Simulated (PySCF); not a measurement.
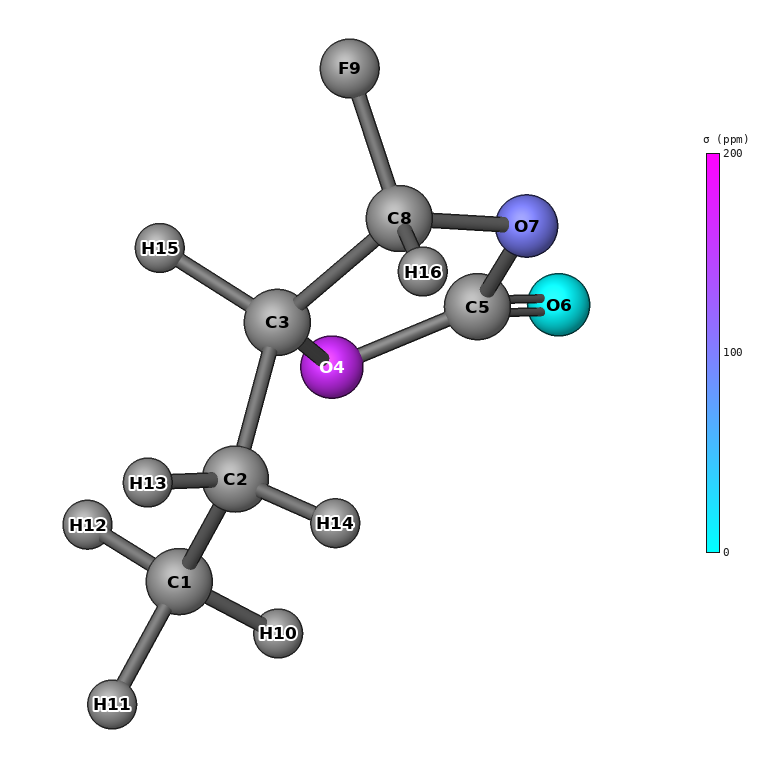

Atoms are coloured by their isotropic NMR shieldings (O only, the others grey). Geometry: a frame of a GFN2-xTB molecular-dynamics simulation, not a minimum. Level of theory: GIAO PBE0/pcSseg-1 NMR shielding, non-relativistic, gas phase (PySCF 2.14.0).

Give the isotropic NMR shieldings of the O atoms atom by atom.

| atom | σ (ppm) |
| --- | --- |
| O4 | 163.5 |
| O6 | 4.1 |
| O7 | 99.2 |

The PBE0/pcSseg-1 NMR shielding run behind this (16 atoms in its input) took 73 s of wall time on one thread (processor not recorded).
